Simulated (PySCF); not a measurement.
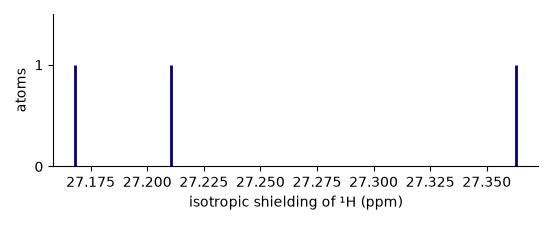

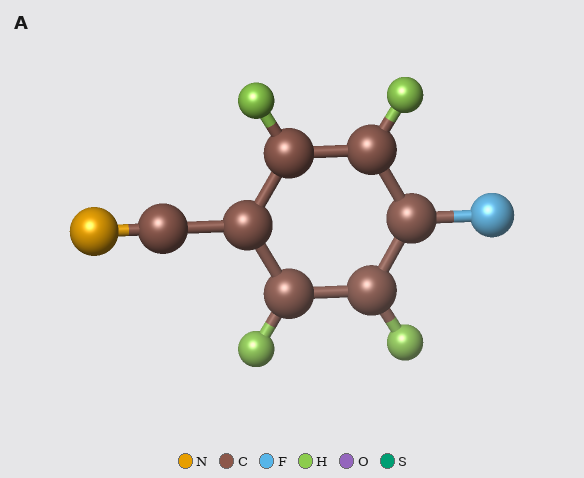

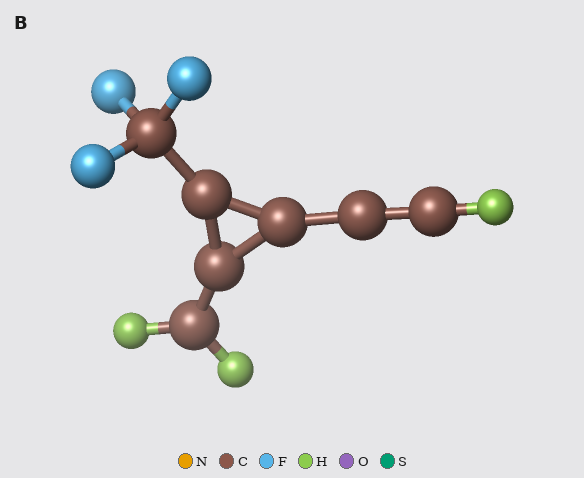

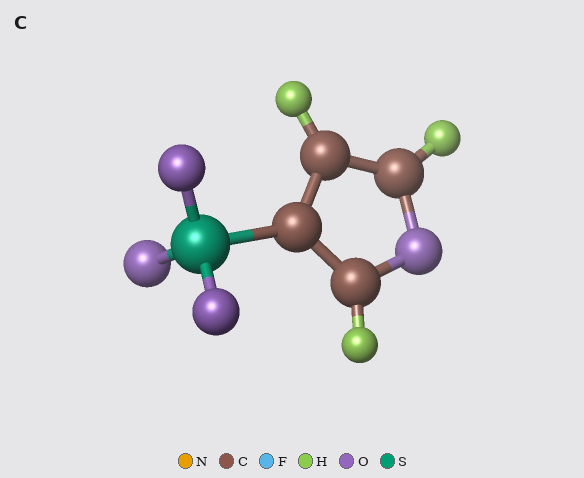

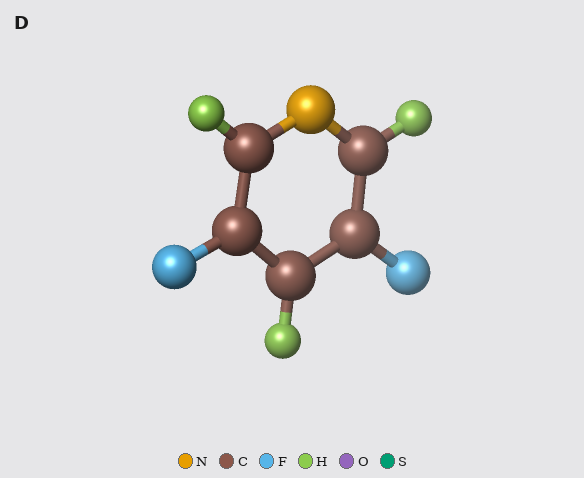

The sticks are computed shieldings of one of the molecules, for one fixed geometry (GFN2-xTB) with near-equal lines merged to their mean. Low shielding means a high chemical shift. Method: GIAO PBE0/pcSseg-1 NMR shielding, non-relativistic, gas phase (PySCF 2.14.0).

Question: Which molecule gives this pattern?

Answer: B, `C#CC1=C(C(F)(F)F)C1=C`. Its 3 H atoms give lines at 27.17, 27.21, 27.36 ppm.

Run times: 4 timed runs behind this (PBE0/pcSseg-1 NMR shielding; inputs of 11 to 13 atoms) took 11 to 25 s of wall time each, on one thread (processor not recorded).
